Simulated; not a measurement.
# ReS: magnetic states, part 2 of 2

This session on ReS sets out to sweep the held total moment.

DFT PBE, scalar-relativistic, plane waves, PAW. The steps go on from the part before.

**7. Held total moment: 1.88 μB**

The input, input.yaml:

```yaml
crystal:
  lattice:
    - [0.0, 2.4617002392, 2.4617002392]
    - [2.4617002392, 0.0, 2.4617002392]
    - [2.4617002392, 2.4617002392, 0.0]
  atoms:
    - { symbol: Re, position: [0.0, 0.0, 0.0] }
    - { symbol: S, position: [0.5, 0.5, 0.5] }
basis:
  ecutwfc: 420
kpoints:
  mp_grid: { grid: [14, 14, 14] }
hamiltonian:
  xc: pbe
scf:
  occupations: { method: gaussian, width: 0.1 }
  lower_state_search: "off"
output:
  forces: true
  stress: true
  eigenvalues: true
magnetization:
  spin_polarized: true
  initial_magnetization: 1.88
  spin_locking: { lock_magnetization: hard }
```

On the command line:

```
dft run input.yaml --threads 1 --pin off --max-ram 2560MiB --backend cpu --events-out ev --progress --plain --runs-dir out
```

Standard output, shortened:

```text
[...]
SCF converged after 7 iterations
Stability checked in part: among states of this total moment the steps that led to this state did not find it unstable. No probe was made; neither looks for a lower state of another moment (fixed_total_moment; see scf.lower_state_search)
Magnetization: 1.8800 μB (11.4400 up, 9.5600 down)
Absolute magnetization: 1.8820 μB (∫|ρ↑−ρ↓|, with the PAW one-centre terms)
Spin contamination: 0.0083 ħ² per cell (⟨S²⟩ above its minimum at these occupations)
Per-site moments (μB) at R_I (Å): [(1.3289197445591638, 1.0154513486699999), (0.074496993788616, 1.0154513486699999)]
Free energy (F): -11768.081084 eV
[...]
E sigma→0 (E₀):  -11768.077026 eV
Entropy (-TS):   -0.008117 eV (-4.059 meV/atom)
Fermi energy:    17.955929 (↑ 18.061944, ↓ 17.849914) eV
[...]
--- Forces (eV/Å), atoms counted from 1 ---
  atom   1  Re    -0.00000000     0.00000000     0.00000000
  atom   2  S      0.00000000    -0.00000000    -0.00000000
[...]
--- Stress (GPa, compression-positive) ---
        6.591249      -0.000000       0.000000
       -0.000000       6.591249      -0.000000
       -0.000000      -0.000000       6.591249
  P = ⅓ Tr σ = 6.5912 GPa (65.912 kbar)
--- Band table (eV; the first three rows and the last of 208) ---
  k-point 0 ↑: bands = ["-62.5153", "-24.5735", "-24.5735", "-24.5735", "0.8453", "14.5991", "14.5991", "14.5991", "14.7946", "14.7946", "14.7946", "15.1290", "15.1290", "20.1331", "26.5986", "30.5012"]
[...]
```

It took 6.9 s on 1 thread of Intel Xeon at 2.50GHz (Skylake/Cascade Lake), shared host; peak memory 0.38 GiB.

Result: -5884.0385 eV/atom at zero smearing, pressure 6.59 GPa and no gap on the mesh. Site moments in spheres: Re +1.33, S +0.07 μB; cell moment 1.88 μB.

**8. Held total moment set to 2.25 μB**

input.yaml, as its differences from that of step 7:

```diff
@@ -23,3 +23,3 @@
   spin_polarized: true
-  initial_magnetization: 1.88
+  initial_magnetization: 2.25
   spin_locking: { lock_magnetization: hard }
```

On the command line:

```
dft run input.yaml --threads 1 --pin off --max-ram 2560MiB --backend cpu --events-out ev --progress --plain --runs-dir out
```

Standard output, shortened:

```text
Warning: output.stress: scf.convergence.dr2_threshold = 1e-7 eV (the SCF's general default) is looser than the 2e-10 eV advised for a printed stress (1e-10 eV for each atom of the cell: 2). What an SCF threshold leaves in a stress goes as its square root, and in the free energy as the [...]
Warning: RAYON_NUM_THREADS=1 ignored (pool sized by the plan → 1); use --threads N
[...]
Pseudopotentials: kind: paw
Pseudopotential: Re, paw, valence charge 15, recommended cutoff 420 eV (normal), Re.paw
Pseudopotential: S, paw, valence charge 6, recommended cutoff 420 eV (normal), S.paw
Functional definition: PBE
[...]
Crystal: 2 atoms, lattice volume = 29.836 Å³
Basis set: ecut = 420 eV, 561 PW (Γ), exchange–correlation on 48×48×48 points (8 copies of the dense FFT grid, shifted against one another)
Bands: 16, of which v1, the nominal top of the filled ones, is band 11 counted from 1 (10 counted from 0)
Symmetry: 48 space group operations
Space group: Fm-3m (ITA 225), of the structure as read, at distance tolerance 3.1e-5 Å
[...]
Magnetization: 2.2500 μB (11.6250 up, 9.3750 down)
Absolute magnetization: 2.2505 μB (∫|ρ↑−ρ↓|, with the PAW one-centre terms)
Spin contamination: 0.0080 ħ² per cell (⟨S²⟩ above its minimum at these occupations)
Per-site moments (μB) at R_I (Å): [(1.5481358127366525, 1.0154513486699999), (0.12430688940800053, 1.0154513486699999)]
Free energy (F): -11768.006575 eV
[...]
E sigma→0 (E₀):  -11768.003116 eV
Entropy (-TS):   -0.006917 eV (-3.459 meV/atom)
Fermi energy:    18.019756 (↑ 18.325720, ↓ 17.713792) eV
[...]
--- Forces (eV/Å), atoms counted from 1 ---
  atom   1  Re    -0.00000000     0.00000000     0.00000000
  atom   2  S      0.00000000    -0.00000000     0.00000000
[...]
--- Stress (GPa, compression-positive) ---
        9.501998       0.000000      -0.000000
        0.000000       9.501998      -0.000000
        0.000000      -0.000000       9.501998
  P = ⅓ Tr σ = 9.5020 GPa (95.020 kbar)
--- Band table (eV; the first three rows and the last of 208) ---
  k-point 0 ↑: bands = ["-62.5838", "-24.6602", "-24.6602", "-24.6602", "0.8326", "14.5191", "14.5191", "14.5191", "14.7897", "14.7897", "14.7897", "15.0327", "15.0327", "20.1026", "26.5690", "30.4733"]
[...]
```

Wall time 7.5 s (1 thread of Intel Xeon at 2.50GHz (Skylake/Cascade Lake), shared host); peak memory 0.38 GiB.

Result: -5884.0016 eV/atom at zero smearing, pressure 9.50 GPa and no gap on the mesh. Site moments in spheres: Re +1.55, S +0.12 μB; cell moment 2.25 μB.

**9. Held total moment: 2.62 μB**

input.yaml, as its differences from that of step 8:

```diff
@@ -23,3 +23,3 @@
   spin_polarized: true
-  initial_magnetization: 2.25
+  initial_magnetization: 2.62
   spin_locking: { lock_magnetization: hard }
```

On the command line:

```
dft run input.yaml --threads 1 --pin off --max-ram 2560MiB --backend cpu --events-out ev --progress --plain --runs-dir out
```

Standard output, shortened:

```text
[...]
SCF converged after 7 iterations
Stability checked in part: among states of this total moment the steps that led to this state did not find it unstable. No probe was made; neither looks for a lower state of another moment (fixed_total_moment; see scf.lower_state_search)
Magnetization: 2.6200 μB (11.8100 up, 9.1900 down)
Absolute magnetization: 2.6200 μB (∫|ρ↑−ρ↓|, with the PAW one-centre terms)
Spin contamination: 0.0085 ħ² per cell (⟨S²⟩ above its minimum at these occupations)
Per-site moments (μB) at R_I (Å): [(1.7590862911424132, 1.0154513486699999), (0.17942735338035398, 1.0154513486699999)]
Free energy (F): -11767.860135 eV
[...]
E sigma→0 (E₀):  -11767.856929 eV
Entropy (-TS):   -0.006411 eV (-3.206 meV/atom)
Fermi energy:    18.100594 (↑ 18.596461, ↓ 17.604727) eV
[...]
--- Forces (eV/Å), atoms counted from 1 ---
  atom   1  Re    -0.00000000     0.00000000    -0.00000000
  atom   2  S      0.00000000    -0.00000000    -0.00000000
[...]
--- Stress (GPa, compression-positive) ---
       13.282959       0.000000       0.000000
       -0.000000      13.282959       0.000000
        0.000000       0.000000      13.282959
  P = ⅓ Tr σ = 13.2830 GPa (132.830 kbar)
--- Band table (eV; the first three rows and the last of 208) ---
  k-point 0 ↑: bands = ["-62.6401", "-24.7357", "-24.7357", "-24.7357", "0.8261", "14.4430", "14.4430", "14.4430", "14.7938", "14.7938", "14.7938", "14.9463", "14.9463", "20.0742", "26.5265", "30.4489"]
[...]
```

Wall time 7.7 s (1 thread of Intel Xeon at 2.50GHz (Skylake/Cascade Lake), shared host); peak memory 0.38 GiB.

Result: -5883.9285 eV/atom at zero smearing, pressure 13.28 GPa and no gap on the mesh. Site moments in spheres: Re +1.76, S +0.18 μB; cell moment 2.62 μB.

**10. Held total moment: 3 μB**

input.yaml, as its differences from that of step 9:

```diff
@@ -23,3 +23,3 @@
   spin_polarized: true
-  initial_magnetization: 2.62
+  initial_magnetization: 3.0
   spin_locking: { lock_magnetization: hard }
```

On the command line:

```
dft run input.yaml --threads 1 --pin off --max-ram 2560MiB --backend cpu --events-out ev --progress --plain --runs-dir out
```

Standard output, shortened:

```text
Warning: output.stress: scf.convergence.dr2_threshold = 1e-7 eV (the SCF's general default) is looser than the 2e-10 eV advised for a printed stress (1e-10 eV for each atom of the cell: 2). What an SCF threshold leaves in a stress goes as its square root, and in the free energy as the [...]
Warning: RAYON_NUM_THREADS=1 ignored (pool sized by the plan → 1); use --threads N
[...]
Pseudopotentials: kind: paw
Pseudopotential: Re, paw, valence charge 15, recommended cutoff 420 eV (normal), Re.paw
Pseudopotential: S, paw, valence charge 6, recommended cutoff 420 eV (normal), S.paw
Functional definition: PBE
[...]
Crystal: 2 atoms, lattice volume = 29.836 Å³
Basis set: ecut = 420 eV, 561 PW (Γ), exchange–correlation on 48×48×48 points (8 copies of the dense FFT grid, shifted against one another)
Bands: 16, of which v1, the nominal top of the filled ones, is band 11 counted from 1 (10 counted from 0)
Symmetry: 48 space group operations
Space group: Fm-3m (ITA 225), of the structure as read, at distance tolerance 3.1e-5 Å
[...]
Magnetization: 3.0000 μB (12.0000 up, 9.0000 down)
Absolute magnetization: 3.0000 μB (∫|ρ↑−ρ↓|, with the PAW one-centre terms)
Spin contamination: 0.0091 ħ² per cell (⟨S²⟩ above its minimum at these occupations)
Per-site moments (μB) at R_I (Å): [(1.9748820385622514, 1.0154513486699999), (0.23574373514966107, 1.0154513486699999)]
Free energy (F): -11767.624268 eV
[...]
E sigma→0 (E₀):  -11767.621409 eV
Entropy (-TS):   -0.005717 eV (-2.859 meV/atom)
Fermi energy:    18.221207 (↑ 18.974005, ↓ 17.468409) eV
[...]
--- Forces (eV/Å), atoms counted from 1 ---
  atom   1  Re    -0.00000000     0.00000000     0.00000000
  atom   2  S      0.00000000    -0.00000000    -0.00000000
[...]
--- Stress (GPa, compression-positive) ---
       18.404257       0.000000      -0.000000
       -0.000000      18.404257      -0.000000
       -0.000000      -0.000000      18.404257
  P = ⅓ Tr σ = 18.4043 GPa (184.043 kbar)
--- Band table (eV; the first three rows and the last of 208) ---
  k-point 0 ↑: bands = ["-62.6900", "-24.8064", "-24.8064", "-24.8064", "0.8179", "14.3704", "14.3704", "14.3704", "14.7965", "14.7965", "14.7965", "14.8556", "14.8556", "20.0449", "26.4810", "30.4262"]
[...]
```

It took 7.1 s on 1 thread of Intel Xeon at 2.50GHz (Skylake/Cascade Lake), shared host; peak memory 0.38 GiB.

Read-out: -5883.8107 eV/atom at zero smearing, pressure 18.40 GPa and no gap on the mesh. Site moments in spheres: Re +1.97, S +0.24 μB; cell moment 3.00 μB.

**11. The sweep of the held total moment side by side**

The total moment of the cell is held at each value, at fixed atoms.

| held moment (μB/cell) | energy above the lowest (meV/atom) | pressure (GPa) |
| --- | --- | --- |
| 0.00 | 2.55 | 0.0 |
| 0.38 | 1.91 | 0.2 |
| 0.75 | 0.00 | 1.0 |
| 1.12 | 0.39 | 2.3 |
| 1.50 | 7.44 | 4.2 |
| 1.88 | 18.2 | 6.6 |
| 2.25 | 55.2 | 9.5 |
| 2.62 | 128 | 13.3 |
| 3.00 | 246 | 18.4 |

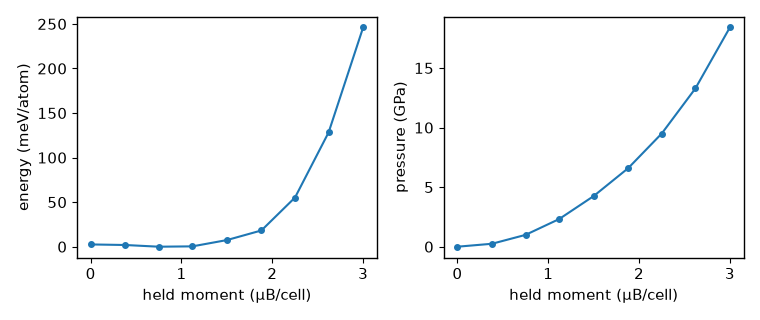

Energy above the lowest point and pressure against the held moment.

**12. What came out**

The summary covers parts 1 to 2.

| quantity | value |
| --- | --- |
| held moment of lowest energy | 0.75 μB/cell |

The energy is lowest at 0.75 μB per cell on this grid, 2.55 meV/atom under the state without net moment. The pressure climbs by 18.4 GPa from the first to the last point: a larger moment wants a larger cell. The runs treat Re without spin-orbit coupling.
